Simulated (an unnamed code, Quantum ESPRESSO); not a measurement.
# Thickness dependence of 1T-SiSe2, part 4 of 8

Aim: screening, gap and ionisation potential of 1T-SiSe2 against the number of layers.

Quantum ESPRESSO 7.5; plane-wave DFT, PBE, PseudoDojo norm-conserving pseudopotentials; geometry by the unnamed code with PAW datasets.

So far. Step 6 (Electrostatic potential, 1 layer): The slope in the vacuum is 0.100 eV/Å for an applied 0.10 V/Å, as it should be. Step 7 (Bands along a path, 1 layer: no field): Along this path the valence top lies between Γ and M and the conduction bottom at M.

## Step 9: Geometry from the unnamed code, 2 layers

Level of this step: plane-wave DFT, PBE-D3(BJ), unnamed-code PAW (unnamed code).

System of this step: 1T-SiSe2, 2 layers, AA stacking. The cell holds 6 atoms: 4 Se and 2 Si. Its edges and angles: a = 3.510 Å, b = 3.510 Å, c = 23.916 Å, α = 90.0°, β = 90.0°, γ = 120.0°. It derives from SiSe2. Vacuum lies along c.

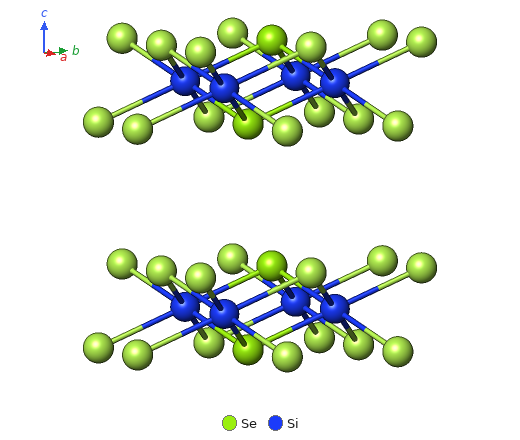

The cell of this step (selenium green, silicon blue). Some periodic images of atoms are drawn too.

Contents of input.yaml:

```yaml
crystal:
  lattice:
    - [3.51, 0.0, 0.0]
    - [-1.755, 3.0397491673, 0.0]
    - [0.0, 0.0, 23.9160995562]
  atoms:
    - { symbol: Se, position: [0.6666666667, 0.3333333333, 0.3554091243] }
    - { symbol: Si, position: [0.0, 0.0, 0.3932089707] }
    - { symbol: Se, position: [0.3333333333, 0.6666666667, 0.431008817] }
    - { symbol: Se, position: [0.6666666667, 0.3333333333, 0.568991183] }
    - { symbol: Si, position: [0.0, 0.0, 0.6067910293] }
    - { symbol: Se, position: [0.3333333333, 0.6666666667, 0.6445908757] }
kpoints:
  mp_grid: { grid: [12, 12, 1] }
hamiltonian:
  xc: pbe
  dispersion: d3bj
scf:
  occupations: { method: fermi_dirac, width: 0.05 }
  convergence: { dr2_threshold: 1.0e-08 }
efield:
  axis: 3
  dipole_correction: true
  ramp_position: 0.97
  ramp_width: 0.04
relax:
  f_tol: 0.01
  cell: { fix: [c, alpha, beta] }
output:
  write_potential: true
  write_density: true
  volumetric_format: npy
```

Started as:

```bash
$ dft run input.yaml --threads 4 --pin off --max-ram 16384MiB --backend cpu --events-out ev --progress --plain --runs-dir out
```

Numbers of over 12 decimals in the logs are rounded to 6 here.

What it wrote:

```text
[...]
Crystal: 6 atoms, lattice volume = 255.173 Å³
Basis set: ecut = 420 eV, 4993 PW (Γ), exchange–correlation on 48×48×320 points (8 copies of the dense FFT grid, shifted against one another)
Bands: 44, of which v1, the nominal top of the filled ones, is band 36 counted from 1 (35 counted from 0)
Symmetry: 6 space group operations
k-points: 19 of 144 (time reversal used)
[...]
SCF iter   1: F=—  HF=-23144.462998 eV  |F-HF|=—  |Δ(HF+E_count)|=         —  Δρ=3.29e-3  dr2=3.92e-2  ethr=1.77e-3  p=-0.000 e·Å  D=-6.03e-5 V/Å  ΔV_dip=0.00 eV  dr2_dipole=3.13e-7  V_vac-E_F(+/−)=4.20/4.19 eV  ⟨swp⟩=8.8  Hψ=4100  notcnv=0  defer=7
[...]
SCF iter  10: F=-23144.456942 eV  HF=-23144.456942 eV  |F-HF|=3.71e-10  |Δ(HF+E_count)|=   3.14e-9  Δρ=3.67e-7  dr2=1.04e-9  ethr=1.39e-11  p=0.000 e·Å  D=1.67e-5 V/Å  ΔV_dip=-0.00 eV  dr2_dipole=3.11e-10  V_vac-E_F(+/−)=4.37/4.37 eV  ⟨swp⟩=10.1  Hψ=5692  notcnv=0
SCF 1 converged in 10 iterations: F = -23144.456942 eV  dr2 = 1.04e-9
[...]
relax step   1: F+E_penalty+E_count = -23144.45694169 eV  Δ(F+E_penalty+E_count) = +0.000e0 eV  max|allowed force component| = 6.827e0 eV/Å  Δτ_max = 0.0000 Å  P = +18.286 GPa  Ω = 255.173 Å³  fix = [c, alpha, beta]  reactions: c +15.427 GPa  (10 SCF iters, accepted)
Crystal: 6 atoms, lattice volume = 263.803 Å³
Basis set: ecut = 420 eV, 5089 PW (Γ), exchange–correlation on 48×48×320 points (8 copies of the dense FFT grid, shifted against one another)
[...]
SCF iter   8: F=-23149.186035 eV  HF=-23149.186035 eV  |F-HF|=4.30e-9  |Δ(HF+E_count)|=   7.01e-8  Δρ=8.67e-7  dr2=4.04e-9  ethr=1.39e-11  p=-0.000 e·Å  D=-8.13e-6 V/Å  ΔV_dip=0.00 eV  dr2_dipole=1.42e-11  V_vac-E_F(+/−)=5.09/5.09 eV  ⟨swp⟩=9.9  Hψ=5468  notcnv=0
SCF 2 converged in 8 iterations: F = -23149.186035 eV  dr2 = 4.04e-9
[...]
relax step   2: F+E_penalty+E_count = -23149.18603499 eV  Δ(F+E_penalty+E_count) = -4.729e0 eV  max|allowed force component| = 3.828e0 eV/Å  Δτ_max = 0.1949 Å  P = +7.587 GPa  Ω = 263.803 Å³  energy of the carried Pulay correction = -5.188e-4 eV  fix = [c, alpha, beta]  reactions: c +10.459 GPa  (8 SCF iters, accepted)
Crystal: 6 atoms, lattice volume = 260.519 Å³
Basis set: ecut = 420 eV, 5053 PW (Γ), exchange–correlation on 48×48×320 points (8 copies of the dense FFT grid, shifted against one another)
[...]
SCF iter   9: F=-23151.158892 eV  HF=-23151.158892 eV  |F-HF|=5.60e-10  |Δ(HF+E_count)|=  2.29e-10  Δρ=3.14e-7  dr2=5.72e-10  ethr=1.39e-11  p=-0.000 e·Å  D=-1.61e-6 V/Å  ΔV_dip=0.00 eV  dr2_dipole=1.40e-13  V_vac-E_F(+/−)=5.33/5.33 eV  ⟨swp⟩=10.1  Hψ=5422  notcnv=0
SCF 3 converged in 9 iterations: F = -23151.158892 eV  dr2 = 5.72e-10
relax step   3: F+E_penalty+E_count = -23151.15889193 eV  Δ(F+E_penalty+E_count) = -1.973e0 eV  max|allowed force component| = 1.755e0 eV/Å  Δτ_max = 0.1945 Å  P = +2.849 GPa  Ω = 260.519 Å³  energy of the carried Pulay correction = -3.234e-4 eV  fix = [c, alpha, beta]  reactions: c +6.262 GPa  (9 SCF iters, accepted)
[...]
relax step   4: F+E_penalty+E_count = -23151.60180635 eV  Δ(F+E_penalty+E_count) = -4.429e-1 eV  max|allowed force component| = 2.899e-1 eV/Å  Δτ_max = 0.1946 Å  P = +0.747 GPa  Ω = 254.176 Å³  energy of the carried Pulay correction = +6.108e-5 eV  fix = [c, alpha, beta]  reactions: c +1.905 GPa  (10 SCF iters, accepted)
[...]
relax step   5: F+E_penalty+E_count = -23151.75102318 eV  Δ(F+E_penalty+E_count) = -1.492e-1 eV  max|allowed force component| = 1.071e-1 eV/Å  Δτ_max = 0.1950 Å  P = -0.097 GPa  Ω = 253.856 Å³  energy of the carried Pulay correction = +8.076e-5 eV  fix = [c, alpha, beta]  reactions: c +0.668 GPa  (11 SCF iters, accepted)
[...]
relax step   6: F+E_penalty+E_count = -23151.78815290 eV  Δ(F+E_penalty+E_count) = -3.713e-2 eV  max|allowed force component| = 1.181e-1 eV/Å  Δτ_max = 0.1249 Å  P = -0.177 GPa  Ω = 251.159 Å³  energy of the carried Pulay correction = +2.474e-4 eV  fix = [c, alpha, beta]  reactions: c -0.044 GPa  (9 SCF iters, accepted)
[...]
relax step   7: F+E_penalty+E_count = -23151.79704491 eV  Δ(F+E_penalty+E_count) = -8.892e-3 eV  max|allowed force component| = 2.571e-2 eV/Å  Δτ_max = 0.0869 Å  P = +0.041 GPa  Ω = 249.934 Å³  energy of the carried Pulay correction = +3.236e-4 eV  fix = [c, alpha, beta]  reactions: c +0.105 GPa  (9 SCF iters, accepted)
[...]
relax step   8: F+E_penalty+E_count = -23151.79718512 eV  Δ(F+E_penalty+E_count) = -1.402e-4 eV  max|allowed force component| = 4.333e-3 eV/Å  Δτ_max = 0.0080 Å  P = -0.011 GPa  Ω = 249.871 Å³  energy of the carried Pulay correction = +3.276e-4 eV  fix = [c, alpha, beta]  reactions: c -0.014 GPa  (6 SCF iters, accepted)
[...]
SCF iter   4: F=-23151.796986 eV  HF=-23151.796986 eV  |F-HF|=4.23e-9  |Δ(HF+E_count)|=   3.37e-9  Δρ=9.47e-7  dr2=4.04e-9  ethr=1.39e-11  p=0.000 e·Å  D=3.15e-6 V/Å  ΔV_dip=-0.00 eV  dr2_dipole=2.17e-9  V_vac-E_F(+/−)=5.32/5.32 eV  ⟨swp⟩=11.5  Hψ=5162  notcnv=0
SCF 9 converged in 4 iterations: F = -23151.796986 eV  dr2 = 4.04e-9
relax step   9: F+E_penalty+E_count = -23151.79698621 eV  Δ(F+E_penalty+E_count) = +1.989e-4 eV  max|allowed force component| = 4.305e-3 eV/Å  Δτ_max = 0.0000 Å  P = -0.015 GPa  Ω = 249.871 Å³  fix = [c, alpha, beta]  reactions: c -0.017 GPa  stress off target by 1.35e-2 GPa on what of the cell is left free  SCF on the basis re-selected at this cell (its energy is not comparable with the rows above)  (4 SCF iters)
[...]
SCF converged after 4 iterations
Free energy (F): -23151.796986 eV
[...]
Internal energy: -23151.796208 eV  (E = F + TS)
E sigma→0 (E₀):  -23151.796597 eV
Entropy (-TS):   -0.000778 eV (-0.130 meV/atom)
Fermi energy:    1.708550 eV
Dipole field:    D = -0.000053 V/Å  (p = -0.000073 e·Å, saw-weighted, corrected)
Work function:   Φ+ = 5.3214 eV   Φ− = 5.3201 eV
[...]
--- Forces (eV/Å), atoms counted from 1 ---
  atom   1  Se     0.00000000     0.00000000     0.00304672
  atom   2  Si    -0.00000000    -0.00000000    -0.00028474
  atom   3  Se    -0.00000000    -0.00000000    -0.00427360
  atom   4  Se     0.00000000     0.00000000     0.00430748
  atom   5  Si     0.00000000     0.00000000     0.00023083
  atom   6  Se    -0.00000000    -0.00000000    -0.00301018
  max |Σ_I F_I| component: 1.65e-5 eV/Å
--- Stress (GPa, compression-positive) ---
       -0.013507       0.000000      -0.000000
        0.000000      -0.013507      -0.000000
       -0.000000      -0.000000      -0.017311
  P = ⅓ Tr σ = -0.0148 GPa (-0.148 kbar)
--- Band table (eV; the first three rows and the last of 19) ---
  k-point 0: bands = [... 32 lower, 1.1062, 1.1062, 1.1500, 1.1500, 3.6913, 4.2120, 5.0471, 5.0911, ... 4 higher]
  k-point 1: bands = [... 32 lower, 0.7817, 0.8643, 1.3710, 1.4277, 4.2900, 4.5567, 5.3905, 5.4824, ... 4 higher]
  k-point 2: bands = [... 32 lower, -0.1476, 0.6908, 1.3862, 1.4792, 4.0909, 4.3026, 5.5825, 5.9843, ... 4 higher]
  k-point 18: bands = [... 32 lower, -0.1813, -0.1813, 0.3833, 0.3833, 3.1035, 3.7362, 6.4938, 6.4938, ... 4 higher]
--- Relaxed structure (8 steps of the walk, 8 accepted, 1 SCFs on fresh bases) ---
[...]
cell:  # Å, volume = 249.8706 Å³
    - [3.473338, -2.7134999144793033e-18, 0]
    - [-1.736669, 3.007999, 0]
    - [0, 0, 23.9160995562]
  atoms:
    - { symbol: Se, position: [0.666667, 0.333333, 0.314046] }
    - { symbol: Si, position: [0, 0, 0.374147] }
    - { symbol: Se, position: [0.333333, 0.666667, 0.434185] }
    - { symbol: Se, position: [0.666667, 0.333333, 0.565815] }
    - { symbol: Si, position: [0, 0, 0.625853] }
    - { symbol: Se, position: [0.333333, 0.666667, 0.685954] }
```

Wall time 52 s (4 threads of Arm Neoverse V1, shared host); peak memory 0.63 GiB.

Step by step:

```
step  energy less that of the first step (eV)  largest force component (eV/Å)  pressure (GPa)  volume (Å³)
   1                                   0.0000                          6.8274           18.29       255.17
   2                                  -4.7291                          3.8280            7.59       263.80
   3                                  -6.7019                          1.7546            2.85       260.52
   4                                  -7.1449                          0.2899            0.75       254.18
   5                                  -7.2941                          0.1071           -0.10       253.86
   6                                  -7.3312                          0.1181           -0.18       251.16
   7                                  -7.3401                          0.0257            0.04       249.93
   8                                  -7.3402                          0.0043           -0.01       249.87
  9*                                  -7.3400                          0.0043           -0.01       249.87
```

Relaxation steps marked * repeat the geometry before them on a plane-wave basis chosen anew for their cell, so energy and pressure can jump there.

Forces are held to the 6 operations that the run works with; a distortion that breaks them can't arise in this run.

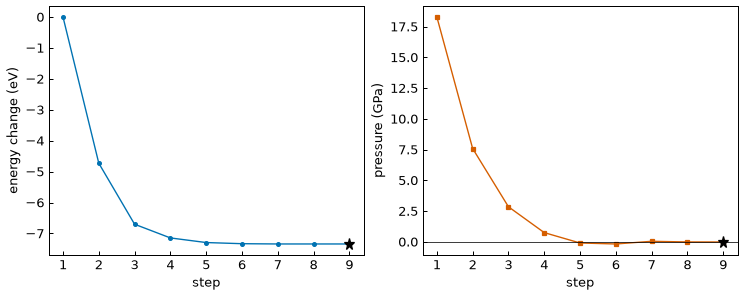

Energy and pressure along the relaxation. Stars mark steps on a basis chosen anew.

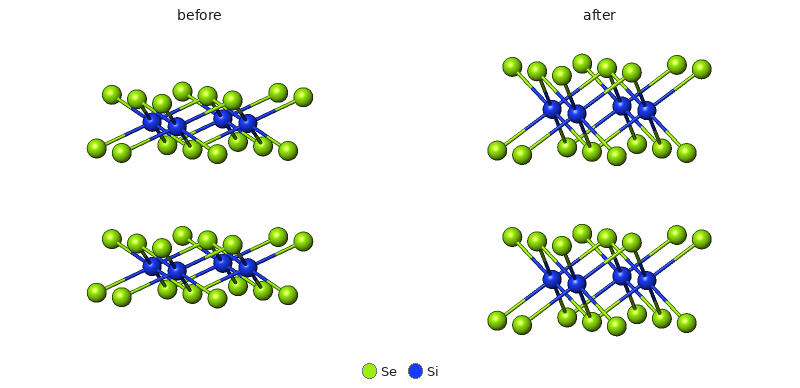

Before and after, at one scale.

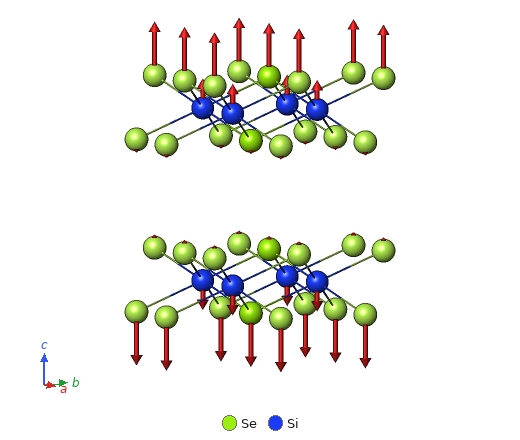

Displacements in the relaxation, exaggerated, measured against the changing cell; the longest in the cell stands for 0.99 Å. Some periodic images of atoms are drawn too.

```csv
cell as run,before,after,change
a (Å),3.510,3.473,-1.0 %
b (Å),3.510,3.473,-1.0 %
```

The atoms that moved most (Å, along periodic axes as changes of fractional coordinates times the final cell, across vacuum about the mean position):

```
atom     dx     dy      dz  length
 Se6  0.000  0.000   0.989   0.989
 Se1  0.000  0.000  -0.989   0.989
 Si2  0.000  0.000  -0.456   0.456
 Si5  0.000  0.000   0.456   0.456
 Se3  0.000  0.000   0.076   0.076
 Se4  0.000  0.000  -0.076   0.076
```

The relaxed structure:

```xyz
6
Lattice="3.4733 0.0000 0.0000 -1.7367 3.0080 0.0000 0.0000 0.0000 23.9161" Properties=species:S:1:pos:R:3
Se    1.7367    1.0027    7.5108
Si    0.0000    0.0000    8.9481
Se    0.0000    2.0053   10.3840
Se    1.7367    1.0027   13.5321
Si    0.0000    0.0000   14.9680
Se    0.0000    2.0053   16.4053
```

Read from the output:

| Quantity | Value |
| --- | --- |
| free energy | -23151.7970 eV |
| energy at zero smearing | -23151.7966 eV |
| smearing term TS | 7.78e-4 eV |
| Fermi energy | 1.709 eV |
| gap by band count | 0.4022 eV |
| dipole along the normal | -7.31e-5 e·Å |
| vacuum level at the upper face over a Fermi level inside the gap | 5.321 eV |
| vacuum level at the lower face over a Fermi level inside the gap | 5.320 eV |

## Step 10: Ground state, 2 layers: no field

Level of this step: plane-wave DFT, PBE, PseudoDojo norm-conserving pseudopotentials (Quantum ESPRESSO 7.5).

Contents of n2.f0.in:

```
&control
  prefix = 'n2.f0'
  outdir = './out'
  pseudo_dir = './pseudo'
  calculation = 'scf'
  tprnfor = .true.
  tefield = .true.
  dipfield = .true.
/
&system
  ibrav = 0
  nat = 6
  ntyp = 2
  ecutwfc = 78
  ecutrho = 312
  occupations = 'smearing'
  smearing = 'fd'
  degauss = 0.004
  edir = 3
  emaxpos = 0.97
  eopreg = 0.04
  eamp = 0.0
  nbnd = 40
/
&electrons
  conv_thr = 1e-09
  mixing_beta = 0.4
  electron_maxstep = 120
  mixing_mode = 'plain'
/
ATOMIC_SPECIES
  Se  78.9710  Se.dojo-sr-pbe-0.4.1-standard.upf
  Si  28.0850  Si.dojo-sr-pbe-0.4.1-standard.upf
CELL_PARAMETERS angstrom
  3.47333844839844 -0.00000000000000 0.00000000000000
  -1.73666922419922 3.00799933225427 0.00000000000000
  0.00000000000000 0.00000000000000 23.91609955620000
ATOMIC_POSITIONS crystal
  Se  0.666666666667 0.333333333333 0.314046113176
  Si  0.000000000000 -0.000000000000 0.374147210003
  Se  0.333333333333 0.666666666667 0.434185066644
  Se  0.666666666667 0.333333333333 0.565814944611
  Si  -0.000000000000 0.000000000000 0.625852764785
  Se  0.333333333333 0.666666666667 0.685953900781
K_POINTS automatic
  12 12 1 0 0 0
```

Started as:

```bash
$ OMP_NUM_THREADS=1 mpirun -n 4 pw.x -nk 4 -in n2.f0.in > n2.f0.out
```

What it wrote:

```text
[banner, memory and clock lines left out]
Program PWSCF v.7.5 starts
[...]
number of electrons       =        72.00
     number of Kohn-Sham states=           40
     kinetic-energy cutoff     =      78.0000  Ry
     charge density cutoff     =     312.0000  Ry
[...]
number of k points=    74  Fermi-Dirac smearing, width (Ry)=  0.0040
[...]
Dense  grid:   156987 G-vectors     FFT dimensions: (  40,  40, 256)
[...]
negative rho (up, down):  3.126E-06 0.000E+00
[...]
Starting wfcs are   44 randomized atomic wfcs
[...]
negative rho (up, down):  8.411E-07 0.000E+00
[...]
estimated scf accuracy    <       0.08214480 Ry
[...]
negative rho (up, down):  5.146E-08 0.000E+00
[...]
estimated scf accuracy    <       0.01918677 Ry
[...]
negative rho (up, down):  1.120E-08 0.000E+00
[...]
estimated scf accuracy    <       0.00471679 Ry
[...]
estimated scf accuracy    <       0.00359477 Ry
[...]
estimated scf accuracy    <       0.00008474 Ry
[...]
estimated scf accuracy    <       0.00004832 Ry
[...]
estimated scf accuracy    <       0.00005084 Ry
[...]
estimated scf accuracy    <       0.00001312 Ry
[...]
estimated scf accuracy    <       0.00000020 Ry
[...]
estimated scf accuracy    <       0.00000039 Ry
[...]
estimated scf accuracy    <       0.00000007 Ry
[...]
Total length         43.3871 bohr
[...]
estimated scf accuracy    <       0.00000001 Ry
[...]
Computed dipole along edir(3) :
        Dipole                0.0000 Ry au,          0.0001 Debye
        Dipole field          0.0000 Ry au,
        Potential amp.       -0.0000 Ry
        Total length         43.3871 bohr
[...]
the Fermi energy is     1.9198 ev
!    total energy              =    -986.95330209 Ry
     estimated scf accuracy    <          3.2E-10 Ry
     smearing contrib. (-TS)   =      -0.00008460 Ry
     internal energy E=F+TS    =    -986.95321748 Ry
[...]
one-electron contribution =   -4078.21873586 Ry
     hartree contribution      =    2038.83238358 Ry
     xc contribution           =    -200.09553532 Ry
     ewald contribution        =    1252.52867012 Ry
     electric field correction =       0.00000000 Ry
     convergence has been achieved in  13 iterations
[...]
Total force =     0.006628     Total SCF correction =     0.000112
[...]
```

Numbers from this step:

- free energy: -13428.1838 eV
- energy at zero smearing: -13428.1832 eV
- Fermi energy: 1.920 eV
- dipole along the normal: 2.08e-5 e·Å
- valence top, on the run's zero: 1.687 eV
- conduction bottom, on the run's zero: 2.090 eV
- gap by band count: 0.4031 eV

## Step 11: Potential by pp.x, 2 layers

Contents of n2.f0.pot.in:

```
&inputpp
  prefix = 'n2.f0'
  outdir = './out'
  filplot = 'n2.f0.pot.dat'
  plot_num = 11
/
```

Started as:

```bash
$ OMP_NUM_THREADS=1 mpirun -n 4 pp.x -in n2.f0.pot.in > n2.f0.pot.out
```

Read from the output:

- slope of the potential above: 8.05e-5 eV/Å
- upper vacuum line continued to the top atoms, over the valence top: 5.571 eV
- slope of the potential below: -4.69e-5 eV/Å
- lower vacuum line continued to the bottom atoms, over the valence top: 5.572 eV
- vacuum level at the upper face over the valence top of the mesh: 5.571 eV
- vacuum level at the lower face over the valence top of the mesh: 5.572 eV

## Step 12: Self-consistent run, 2 layers: field 0.1 V/Å

n2.f1.in is the input of step 10 with these lines changed:

```diff
@@ -1,3 +1,3 @@
 &control
-  prefix = 'n2.f0'
+  prefix = 'n2.f1'
   outdir = './out'
@@ -21,3 +21,3 @@
   eopreg = 0.04
-  eamp = 0.0
+  eamp = 0.00194469
   nbnd = 40
@@ -29,2 +29,3 @@
   mixing_mode = 'plain'
+  startingpot = 'file'
 /
```

Started as:

```bash
$ cp -r out/n2.f0.save out/n2.f1.save
$ OMP_NUM_THREADS=1 mpirun -n 4 pw.x -nk 4 -in n2.f1.in > n2.f1.out
```

What it wrote:

```text
[banner, memory and clock lines left out]
Program PWSCF v.7.5 starts
[...]
number of electrons       =        72.00
     number of Kohn-Sham states=           40
     kinetic-energy cutoff     =      78.0000  Ry
     charge density cutoff     =     312.0000  Ry
[...]
number of k points=    74  Fermi-Dirac smearing, width (Ry)=  0.0040
[...]
Dense  grid:   156987 G-vectors     FFT dimensions: (  40,  40, 256)
     The initial density is read from file :
[...]
Starting wfcs are   44 randomized atomic wfcs
[...]
estimated scf accuracy    <       0.04628221 Ry
[...]
estimated scf accuracy    <       9.00187383 Ry
[...]
estimated scf accuracy    <       0.00796557 Ry
[...]
estimated scf accuracy    <       0.00460118 Ry
[...]
estimated scf accuracy    <       0.00324966 Ry
[...]
estimated scf accuracy    <       0.00228639 Ry
[...]
estimated scf accuracy    <       0.00102482 Ry
[...]
estimated scf accuracy    <       0.00073233 Ry
[...]
estimated scf accuracy    <       0.00037695 Ry
[...]
estimated scf accuracy    <       0.00011845 Ry
[...]
estimated scf accuracy    <       0.00001892 Ry
[...]
estimated scf accuracy    <       0.00000073 Ry
[...]
estimated scf accuracy    <       0.00000014 Ry
[...]
estimated scf accuracy    <       0.00000007 Ry
[...]
estimated scf accuracy    <       0.00000002 Ry
[...]
Computed dipole along edir(3) :
        Dipole                0.1143 Ry au,          0.2904 Debye
        Dipole field          0.0009 Ry au,
        E field amplitude [Ha a.u.]:  1.9447E-03
        Potential amp.        0.0949 Ry
        Total length         43.3871 bohr
[...]
the Fermi energy is     1.9342 ev
!    total energy              =    -986.95352427 Ry
     estimated scf accuracy    <          8.4E-10 Ry
     smearing contrib. (-TS)   =      -0.00009249 Ry
     internal energy E=F+TS    =    -986.95343178 Ry
[...]
one-electron contribution =   -4078.21663201 Ry
     hartree contribution      =    2038.83034621 Ry
     xc contribution           =    -200.09546900 Ry
     ewald contribution        =    1252.52867012 Ry
     electric field correction =      -0.00034710 Ry
     convergence has been achieved in  16 iterations
[...]
Total force =     0.006771     Total SCF correction =     0.000167
[...]
```

Read from the output:

* free energy: -13428.1868 eV
* energy at zero smearing: -13428.1861 eV
* Fermi energy: 1.934 eV
* dipole along the normal: 0.06046 e·Å
* valence top, on the run's zero: 1.711 eV
* conduction bottom, on the run's zero: 2.096 eV
* gap by band count: 0.3857 eV

## Step 13: Potential by pp.x, 2 layers

Contents of n2.f1.pot.in:

```
&inputpp
  prefix = 'n2.f1'
  outdir = './out'
  filplot = 'n2.f1.pot.dat'
  plot_num = 11
/
```

Started as:

```bash
$ OMP_NUM_THREADS=1 mpirun -n 4 pp.x -in n2.f1.pot.in > n2.f1.pot.out
```

Read from the output:

* slope of the potential above: 0.1001 eV/Å
* upper vacuum line continued to the top atoms, over the valence top: 5.482 eV
* slope of the potential below: 0.09994 eV/Å
* lower vacuum line continued to the bottom atoms, over the valence top: 5.640 eV

The slope in the vacuum is 0.100 eV/Å for an applied 0.10 V/Å, as it should be.

(Continued in part 5 of 8.)

[Logs are printed without paths, hosts, clocks, repeated set-up lines and the standing remarks that a program may print on its own settings, such as how far it seeks lower states.]

[Hosts, paths, dates, database ids (printed as entryN), source tags and the programs' standing remarks are cut or masked in the printed files.]

[Maps of the electrostatic potential energy from the unnamed code leave out the sawtooth potential of an applied field or a dipole correction, so their vacuum need not be flat; planar profiles and work functions include it.]
